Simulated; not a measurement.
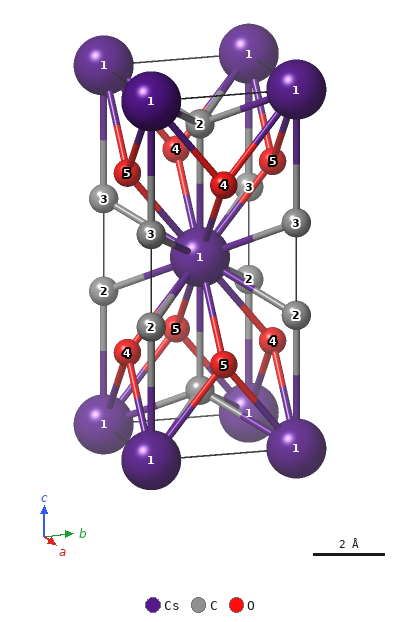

*The structure as given in the input (ball-and-stick view of the cell 2 times as large as that of the calculation, set on its symmetry axes, seen slightly off an axis; atoms are numbered from 1 in the order of the input). An atom can appear more than once, as a periodic image.*

## Run report: CsC₂O₂, single-point calculation

System: CsC₂O₂ (I4/mmm, 5 atoms in the cell).
Method: DFT PBEsol, scalar-relativistic, plane waves, PAW, spin-polarised.

The structure was made by swapping elements on the sites of another compound; it need not be a known phase. It belongs to a series of runs on one base structure; here: CaSi2Ni2 type (I4/mmm, No. 139). Figures and captions count atoms from 1; the log counts them from 0 in places.

The program's output
```
Engine: dft, aarch64-unknown-linux-gnu
Pseudopotentials: kind: paw
Pseudopotential: Cs, paw, valence charge 9, recommended cutoff 420 eV (normal), Cs.paw
Pseudopotential: C, paw, valence charge 4, recommended cutoff 420 eV (normal), C.paw
Pseudopotential: O, paw, valence charge 6, recommended cutoff 420 eV (normal), O.paw
Functional definition: PBEsol
  exchange = pbesol_x
  correlation = pbesol_c
Crystal: 5 atoms, lattice volume = 99.747 Å³
Basis set: ecut = 420 eV, 1945 PW (Γ), exchange–correlation on 90×90×90 points (8 copies of the dense FFT grid, shifted against one another)
Bands: 22, of which v1, the nominal top of the filled ones, is band 15 counted from 1 (14 counted from 0)
Symmetry: 16 space group operations
Space group: I4/mmm (ITA 139), of the structure as read, at distance tolerance 4.6e-5 Å
Magnetic group: BNS 139.531 (UNI 1191), of the structure as read, at distance tolerance 4.6e-5 Å
k-points: 30 of 216
Non-local potential: Cs, projectors of the file, l = 0: 3, l = 1: 2, l = 2: 2, l = 3: 2
Non-local potential: C, projectors of the file, l = 0: 2, l = 1: 2, l = 2: 1
Non-local potential: O, projectors of the file, l = 0: 2, l = 1: 2, l = 2: 1
PAW form: soft (Blöchl's): semilocal exchange-correlation on the pseudo side does not see the compensation charge
PAW frozen core: Cs, regenerated for the run's functional, and the local potential with it (the file was generated under x = pbe(κ = 0.804, μ = 0.2195149727645171), c = pbe(β = 0.06672455060314922))
PAW frozen core: C, regenerated for the run's functional, and the local potential with it (the file was generated under x = pbe(κ = 0.804, μ = 0.2195149727645171), c = pbe(β = 0.06672455060314922))
PAW frozen core: O, regenerated for the run's functional, and the local potential with it (the file was generated under x = pbe(κ = 0.804, μ = 0.2195149727645171), c = pbe(β = 0.06672455060314922))
PAW one-centre angular grid: Cs, 194 points (default); XC on 64 Gauss nodes
PAW one-centre angular grid: C, 110 points (default); XC on 64 Gauss nodes
PAW one-centre angular grid: O, 110 points (default); XC on 64 Gauss nodes
Initial density: superposition of atomic densities (chi_scale 0.1, normalization cell, long waves kept (reshape's long-wave potential 0.02 eV rms))
Starting moments: Σ|m| = 4 μB on 4 of 5 sites
Initial wavefunctions: pseudopotential atomic-orbital guess
Functional: x = pbesol(κ = 0.804, μ = 0.12345679012345678), c = pbesol(β = 0.046)
SCF iter   1: F=—  HF=-7187.920829 eV  |F-HF|=—  |Δ(HF+E_count)|=         —  Δρ=1.06e-1 (↑1.06e-1 ↓8.89e-2)  dr2=5.71e1  dr2_m=4.49e-1  M=1.932 μB ∫|m|=2.008 μB  β_m=0.30  ethr=3.10e-3  ⟨swp⟩=7.1  Hψ=6662  notcnv=0
preconditioner: auto → Kerker (q_TF=auto, 2.221 Å⁻¹)  [metal: Δε(μ)=0.014 eV  Ē_g=8.944 eV  σ=0.100 eV  W_gap=0.08  n_scr=14 (ndim 8)  ℏωp=19.3 eV  f_vac=0.000  D(μ)=5.40/eV (n_scr^D=44)]
spin=Collinear: Kerker preconditioning applied to the charge; magnetization (m = ρ↑ − ρ↓) channel mixes plain (no charge-response kernel on spin).
SCF iter   2: F=—  HF=-7186.173881 eV  |F-HF|=—  |Δ(HF+E_count)|=    1.75e0  Δρ=8.65e-2 (↑5.75e-2 ↓8.65e-2)  dr2=2.40e1  dr2_m=9.54e-1  M=0.993 μB ∫|m|=1.086 μB  β_m=0.30  ethr=3.10e-3  ⟨swp⟩=3.4  Hψ=3419  notcnv=0  defer=53
SCF iter   3: F=—  HF=-7183.820175 eV  |F-HF|=—  |Δ(HF+E_count)|=    2.35e0  Δρ=3.12e-2 (↑3.12e-2 ↓2.64e-2)  dr2=3.09e0  dr2_m=4.08e-1  M=0.947 μB ∫|m|=0.989 μB  β_m=0.30  ethr=3.10e-3  ⟨swp⟩=2.1  Hψ=2971  notcnv=0  defer=92
SCF iter   4: F=—  HF=-7185.934304 eV  |F-HF|=—  |Δ(HF+E_count)|=    2.11e0  Δρ=9.68e-2 (↑9.63e-2 ↓9.68e-2)  dr2=5.95e1  dr2_m=9.35e-2  M=1.132 μB ∫|m|=1.160 μB  β_m=0.30  ethr=3.10e-3  ⟨swp⟩=3.0  Hψ=3378  notcnv=0  defer=104
SCF iter   5: F=—  HF=-7183.045229 eV  |F-HF|=—  |Δ(HF+E_count)|=    2.89e0  Δρ=1.49e-2 (↑1.49e-2 ↓1.39e-2)  dr2=3.10e-1  dr2_m=1.55e-1  M=0.674 μB ∫|m|=0.722 μB  β_m=0.30  ethr=3.10e-3  ⟨swp⟩=2.2  Hψ=2594  notcnv=0  defer=96
SCF iter   6: F=—  HF=-7183.189963 eV  |F-HF|=—  |Δ(HF+E_count)|=   1.45e-1  Δρ=2.54e-2 (↑2.54e-2 ↓2.26e-2)  dr2=3.20e0  dr2_m=7.13e-2  M=0.659 μB ∫|m|=0.701 μB  β_m=0.30  ethr=1.07e-3  ⟨swp⟩=2.8  Hψ=2813  notcnv=0  defer=99
SCF iter   7: F=—  HF=-7183.026441 eV  |F-HF|=—  |Δ(HF+E_count)|=   1.64e-1  Δρ=1.11e-2 (↑8.58e-3 ↓1.11e-2)  dr2=1.89e-2  dr2_m=8.50e-2  M=0.452 μB ∫|m|=0.521 μB  β_m=0.30  ethr=1.07e-3  ⟨swp⟩=2.1  Hψ=2170  notcnv=0  defer=106
Mixer restart at iter 7: flushing history
spin-set hold released at iteration 7 (site moments contracting): the magnetisation degrees of freedom join the quasi-Newton model from the next iteration; the mixer history was flushed
SCF iter   8: F=—  HF=-7183.051733 eV  |F-HF|=—  |Δ(HF+E_count)|=   2.53e-2  Δρ=8.44e-3 (↑8.44e-3 ↓8.00e-3)  dr2=1.51e-2  dr2_m=5.89e-2  M=0.373 μB ∫|m|=0.457 μB  β_m=0.65  ethr=6.52e-5  ⟨swp⟩=1.6  Hψ=1828  notcnv=0  defer=106
SCF iter   9: F=—  HF=-7183.090659 eV  |F-HF|=—  |Δ(HF+E_count)|=   3.89e-2  Δρ=8.13e-3 (↑4.57e-3 ↓8.13e-3)  dr2=8.06e-2  dr2_m=2.65e-2  M=0.223 μB ∫|m|=0.370 μB  β_m=0.76  ethr=5.20e-5  ⟨swp⟩=2.1  Hψ=1949  notcnv=0  defer=106
SCF iter  10: F=—  HF=-7183.111569 eV  |F-HF|=—  |Δ(HF+E_count)|=   2.09e-2  Δρ=1.24e-3 (↑1.24e-3 ↓1.14e-3)  dr2=1.28e-3  dr2_m=1.07e-3  M=-0.029 μB ∫|m|=0.342 μB  β_m=0.90  ethr=5.20e-5  ⟨swp⟩=2.0  Hψ=2088  notcnv=0  defer=106
SCF iter  11: F=—  HF=-7183.113064 eV  |F-HF|=—  |Δ(HF+E_count)|=   1.50e-3  Δρ=1.02e-3 (↑4.70e-4 ↓1.02e-3)  dr2=7.32e-4  dr2_m=4.84e-4  M=-0.076 μB ∫|m|=0.399 μB  β_m=0.95  ethr=4.43e-6  ⟨swp⟩=2.0  Hψ=2407  notcnv=0  defer=109
SCF iter  12: F=—  HF=-7183.113936 eV  |F-HF|=—  |Δ(HF+E_count)|=   8.72e-4  Δρ=8.66e-4 (↑7.17e-4 ↓8.66e-4)  dr2=6.85e-5  dr2_m=5.69e-4  M=-0.091 μB ∫|m|=0.482 μB  β_m=0.98  ethr=2.52e-6  ⟨swp⟩=2.1  Hψ=1743  notcnv=0  defer=109
SCF iter  13: F=—  HF=-7183.114246 eV  |F-HF|=—  |Δ(HF+E_count)|=   3.10e-4  Δρ=9.38e-4 (↑7.14e-4 ↓9.38e-4)  dr2=1.26e-4  dr2_m=6.19e-4  M=-0.095 μB ∫|m|=0.506 μB  β_m=0.98  ethr=2.36e-7  ⟨swp⟩=2.3  Hψ=1967  notcnv=0  defer=109
SCF iter  14: F=—  HF=-7183.112140 eV  |F-HF|=—  |Δ(HF+E_count)|=   2.11e-3  Δρ=6.35e-4 (↑4.02e-4 ↓6.35e-4)  dr2=1.39e-4  dr2_m=2.43e-4  M=-0.057 μB ∫|m|=0.276 μB  β_m=0.84  ethr=2.36e-7  ⟨swp⟩=3.1  Hψ=2407  notcnv=0  defer=109
SCF iter  15: F=—  HF=-7183.111228 eV  |F-HF|=—  |Δ(HF+E_count)|=   9.12e-4  Δρ=2.63e-4 (↑1.19e-4 ↓2.63e-4)  dr2=1.68e-4  dr2_m=1.30e-5  M=-0.011 μB ∫|m|=0.046 μB  β_m=0.99  ethr=2.36e-7  ⟨swp⟩=2.9  Hψ=2332  notcnv=0  defer=109
SCF iter  16: F=—  HF=-7183.111301 eV  |F-HF|=—  |Δ(HF+E_count)|=   7.29e-5  Δρ=2.47e-4 (↑2.47e-4 ↓9.47e-5)  dr2=5.85e-5  dr2_m=2.33e-5  M=-0.017 μB ∫|m|=0.092 μB  β_m=1.00  ethr=2.36e-7  ⟨swp⟩=2.0  Hψ=2033  notcnv=0  defer=109
SCF iter  17: F=—  HF=-7183.111201 eV  |F-HF|=—  |Δ(HF+E_count)|=   1.00e-4  Δρ=4.00e-5 (↑3.00e-5 ↓4.00e-5)  dr2=3.70e-7  dr2_m=1.08e-6  M=-0.004 μB ∫|m|=0.019 μB  β_m=1.00  ethr=2.02e-7  ⟨swp⟩=2.0  Hψ=2037  notcnv=0  defer=109
SCF iter  18: F=—  HF=-7183.111197 eV  |F-HF|=—  |Δ(HF+E_count)|=   4.26e-6  Δρ=2.18e-5 (↑2.18e-5 ↓2.05e-5)  dr2=2.61e-6  dr2_m=3.12e-8  M=0.000 μB ∫|m|=0.002 μB  β_m=1.00  ethr=1.28e-9  ⟨swp⟩=3.2  Hψ=2601  notcnv=0  defer=109
SCF iter  19: F=—  HF=-7183.111197 eV  |F-HF|=—  |Δ(HF+E_count)|=   1.55e-7  Δρ=8.51e-6 (↑8.51e-6 ↓6.62e-6)  dr2=3.17e-7  dr2_m=6.93e-9  M=0.000 μB ∫|m|=0.001 μB  β_m=0.78  ethr=1.28e-9  ⟨swp⟩=1.4  Hψ=1419  notcnv=0  defer=109
iter 20 did not close the SCF: its close was put off for a magnetic moment that had not settled (scf_convergence_deferred on its scf_iter line)
SCF iter  20: F=-7183.111197 eV  HF=-7183.111197 eV  |F-HF|=5.62e-9  |Δ(HF+E_count)|=   3.28e-8  Δρ=1.05e-6 (↑1.05e-6 ↓1.04e-6)  dr2=6.56e-9  dr2_m=1.39e-10  M=0.000 μB ∫|m|=0.000 μB  β_m=0.82  ethr=3.45e-10  ⟨swp⟩=8.6  Hψ=6324  notcnv=0
iter 21 did not close the SCF: its close was put off for a magnetic moment that had not settled (scf_convergence_deferred on its scf_iter line)
SCF iter  21: F=-7183.111197 eV  HF=-7183.111197 eV  |F-HF|=8.91e-11  |Δ(HF+E_count)|=  6.28e-11  Δρ=5.69e-7 (↑5.69e-7 ↓1.94e-7)  dr2=2.52e-10  dr2_m=1.22e-10  M=-0.000 μB ∫|m|=0.000 μB  β_m=0.91  ethr=2.26e-11  ⟨swp⟩=1.3  Hψ=3246  notcnv=0
SCF iter  22: F=-7183.111197 eV  HF=-7183.111197 eV  |F-HF|=1.73e-11  |Δ(HF+E_count)|=  3.78e-10  Δρ=1.66e-7 (↑1.66e-7 ↓1.61e-7)  dr2=2.29e-12  dr2_m=2.40e-11  M=-0.000 μB ∫|m|=0.000 μB  ethr=1.00e-12  ⟨swp⟩=1.0  Hψ=3597  notcnv=0
WARN: the starting moments were not kept: the SCF closed with an absolute magnetisation of 8.7e-5 μB, where they sum to 4 μB in size (4 sites). That is at most 0.1 of that sum. Measured as dr2_m measures the in/out step, that magnetisation stands 1.2e-9 eV from none, at or under the dr2_threshold of 1.0e-7 eV: it is no larger than a step whose dr2_m would equal this threshold. The system may hold no moment; this SCF shows only that its start led to no more than that. To try another start: raise the starting moments (crystal.atoms[].spin, magnetization.per_species, magnetization.initial_magnetization, or on a non-collinear deck that types none of these the spinor_matrix: blocks that start its atoms; where the total moment is fixed, keep their sum and leave initial_magnetization as it is; typed ones take the place of any that the run laid by itself, positive ones on a crystal's lanthanoids without a Hubbard term where scf.initial_density.shell_occupations: [] is typed) or, if the notice of its spin-set hold's release reads "site moments contracting" or "site moments show no strong build", lengthen the hold (scf.mixing.spin_hold: { on: { confirm: 4 } }). Each may lead to a state that holds a moment. A second SCF, from the converged charge density, with the starting moments and any scf.initial_density.shell_occupations laid on it anew, would have followed, and was not run: the deck does not ask for one (magnetization.retry_lost_moments is false, the default). To let it run, set magnetization.retry_lost_moments: true and run the deck again, where that key's refused combinations let it; where memory then withholds it, that run's warning says so.
The SCF converged. Along the directions that its mixing steps explored, a Ritz value of the dielectric operator 1 − χ₀K read negative at each of the last 4 readings (its real part and the size of its imaginary part sum to between -0.14 and -0.12).
SCF 1 converged in 22 iterations: F = -7183.111197 eV  dr2 = 2.29e-12
  greatest PAW one-centre occupation: 0.926 electrons in one spin orbital (limit 2), on the Cs atom at site 0 (counted from 0), in its partial waves of l = 0
```

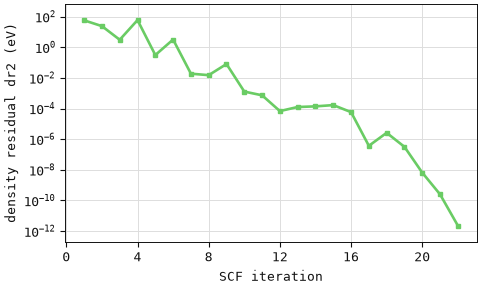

*Convergence of the self-consistent field: density residual dr2 against the SCF iteration.*

The residual falls unevenly and jumps up by a factor of two or more 4 times on the way down.

```
No search for a lower state was made along the close's negative reading: the deck asks for none (scf.lower_state_search: off) (following: asked_to_warn; scf.lower_state_search in the input reference).
SCF converged after 22 iterations
Magnetization: -0.0000 μB (14.5000 up, 14.5000 down)
Absolute magnetization: 0.0001 μB (∫|ρ↑−ρ↓|, with the PAW one-centre terms)
Spin contamination: 0.0000 ħ² per cell (⟨S²⟩ above its minimum at these occupations)
Per-site moments (μB) at R_I (Å): [(-1.2917369424085554e-6, 1.3869083325545004), (-2.063350272489928e-5, 1.0402628594777878), (-2.063350272487798e-5, 1.0402628594777878), (1.6498856102377242e-5, 1.0402628594777878), (1.6498856102357733e-5, 1.0402628594777878)]
Free energy (F): -7183.111197 eV
Harris-Foulkes:  -7183.111197 eV  (|F-HF|=1.73e-11)
Internal energy: -7183.099618 eV  (E = F + TS)
E sigma→0 (E₀):  -7183.105407 eV
Entropy (-TS):   -0.011579 eV (-2.316 meV/atom)
Fermi energy:    3.051983 eV
--- Per-component energies (eV) ---
  E_band       = -117.817390
  E_kinetic    = 607.535498
  E_local      = -1133.788776  (includes V_loc(G=0)·N_el)
  E_nonlocal   = 185.612612
  E_hartree    = 362.616249
  E_xc         = -395.730293
  E_vxc        = -407.630189  (∫ρ·V_xc dr)
  E_paw        = -5469.318634  (= ΣΔE_a)
  E_vpaw       = -94.783424  (= ΣTr[D̂ρ^β])
  E_aug_tail   = 0.004386  (compensation charges beyond the density's cutoff)
  E_ewald      = -1340.287596
  E_core_change = 0.256937  (= ΣΔE_core)
  E_smearing   = -0.011579  (= −TS)
  E_closure    = 0.000000  (closes the sum)
  Σ components = -7183.111197   (vs F -7183.111197, Δ=0.00e0)
--- Forces (eV/Å), atoms counted from 1 ---
  atom   1  Cs    -0.00000000     0.00000000    -0.00000000
  atom   2  C      0.00000000     0.00000000    -2.53704642
  atom   3  C      0.00000000     0.00000000     2.53704642
  atom   4  O      0.00000000     0.00000000     0.00000000
  atom   5  O      0.00000000    -0.00000000     0.00000000
  max |Σ_I F_I| component: 2.17e-18 eV/Å
--- Stress (GPa, compression-positive) ---
      -13.876622      -0.000000       0.000000
       -0.000000     -13.876622      -0.000000
        0.000000      -0.000000     -21.129429
  P = ⅓ Tr σ = -16.2942 GPa (-162.942 kbar)
--- Band table (eV; the first three rows and the last of 60) ---
  k-point 0 ↑: bands = ["-17.3264", "-13.3330", "-12.7480", "-5.8126", "-5.5244", "-4.0201", "-4.0201", "-3.6832", "0.1551", "0.1551", "1.5835", "1.6421", "1.6421", "1.9297", "1.9869", "3.7825", "3.7825", "4.5087", "4.6415", "4.6415", "8.2953", "9.5313"]
  k-point 1 ↑: bands = ["-17.2983", "-13.2580", "-12.8133", "-6.1010", "-5.4129", "-4.1908", "-3.9064", "-3.8207", "0.4048", "0.5440", "0.9767", "1.2193", "1.8569", "2.0398", "2.4173", "3.4196", "3.9231", "4.2962", "4.4168", "4.9192", "8.9667", "10.1226"]
  k-point 2 ↑: bands = ["-17.2443", "-13.0959", "-12.9394", "-6.3104", "-5.3301", "-4.5060", "-4.1311", "-4.0081", "0.4305", "0.5870", "1.0114", "1.4386", "1.5226", "2.3238", "2.5503", "3.6191", "3.7859", "4.1381", "4.4277", "5.1100", "10.7587", "10.8369"]
  k-point 29 ↓: bands = ["-17.3115", "-13.3777", "-12.7494", "-6.1947", "-5.1029", "-4.0671", "-4.0671", "-3.4445", "0.3143", "0.3143", "1.3441", "1.7043", "1.7615", "1.7615", "2.3292", "3.9035", "3.9035", "4.1841", "4.1841", "4.3199", "7.6995", "9.6278"]
--- Löwdin populations: 5 sites ---
  site symbol       q [e]    m [muB]
     0     Cs      8.1536    -0.0000
     1      C      4.0117    -0.0000
     2      C      4.0117    -0.0000
     3      O      6.3745     0.0000
     4      O      6.3745     0.0000
  spilling = 0.002548 (of n_electrons = 29.000000)
```

File populations.tsv
```
# site	symbol	l	j	q_up	q_dn
# orbitals = lowdin
# n_electrons = 29.000000
# spilling = 0.002548
0	Cs	0_5S	-	0.976823	0.976823
0	Cs	0_6S	-	0.145385	0.145385
0	Cs	1_5P	-	2.954568	2.954569
1	C	0_2S	-	0.947841	0.947842
1	C	1_2P	-	1.058015	1.058042
2	C	0_2S	-	0.947841	0.947842
2	C	1_2P	-	1.058015	1.058042
3	O	0_2S	-	0.973929	0.973929
3	O	1_2P	-	2.213349	2.213331
4	O	0_2S	-	0.973929	0.973929
4	O	1_2P	-	2.213349	2.213331
```

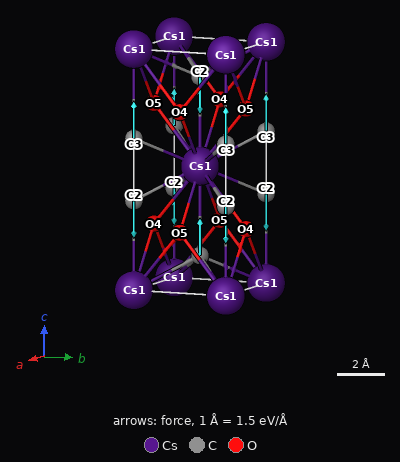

*Forces on the atoms as teal arrows (ball-and-stick view of the cell 2 times as large as that of the calculation, set on its symmetry axes, seen slightly off an axis; atoms are numbered from 1 in the order of the input).*

The largest act on C2, C3 (2.54 eV/Å). The geometry is not a stationary point of this energy.

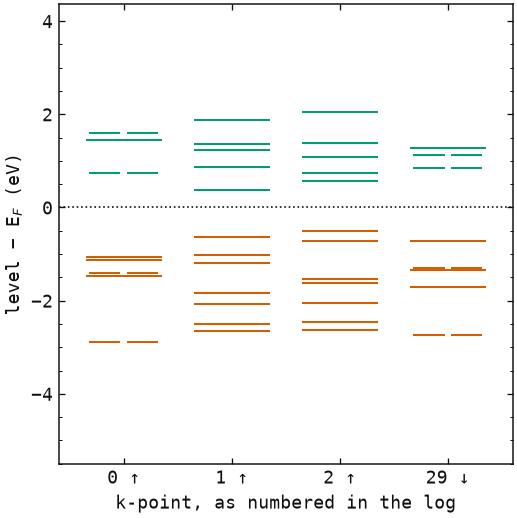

*Kohn–Sham levels near the Fermi level (dotted) at the few k-points that the log prints; levels within 0.02 eV of each other stand side by side.*

The system is metallic on the full mesh.

This output came from the following input.

Input file
```yaml
crystal:
  lattice:
    - [-2.1743199634, 2.1743199634, 5.2746482784]
    - [2.1743199634, -2.1743199634, 5.2746482784]
    - [2.1743199634, 2.1743199634, -5.2746482784]
  atoms:
    - { symbol: Cs, position: [0.0, 0.0, 0.0] }
    - { symbol: C, position: [0.3711, 0.3711, 0.0], spin: 1.0 }
    - { symbol: C, position: [0.6289, 0.6289, 0.0], spin: 1.0 }
    - { symbol: O, position: [0.25, 0.75, 0.5], spin: 1.0 }
    - { symbol: O, position: [0.75, 0.25, 0.5], spin: 1.0 }
basis:
  ecutwfc: 420
kpoints:
  mp_grid: { grid: [6, 6, 6] }
hamiltonian:
  xc: pbesol
scf:
  occupations: { method: gaussian, width: 0.1 }
  lower_state_search: "off"
output:
  forces: true
  stress: true
  eigenvalues: true
  populations: true
magnetization:
  spin_polarized: true
```

Launch command:
```bash
dft run input.yaml --threads 1 --pin off --max-ram 2560MiB --backend cpu --events-out ev --progress --plain --runs-dir out
```

Key numbers

```csv
quantity,value
outcome,converged
space group (tolerance 0.01 Å),I4/mmm (139)
electrons treated,29
free energy,−7183.1112 eV
Fermi energy,3.052 eV
gap on the k-point mesh,none (metallic)
net moment of the cell,0.00 μB
integrated absolute moment,0.00 μB
pressure,−16.29 GPa
largest force (length of the vector),2.537 eV/Å
hardware,"1 thread of Arm Neoverse V1, 24 GiB of memory available, shared host"
wall time,22 s
peak memory,0.46 GiB
```

Remarks

The electronic state found may not be the lowest one. The program warns: a screening estimate came out negative during mixing; some starting moments were not kept. The cell is under a tension of 16.3 GPa at this level, so it is not at its equilibrium volume.
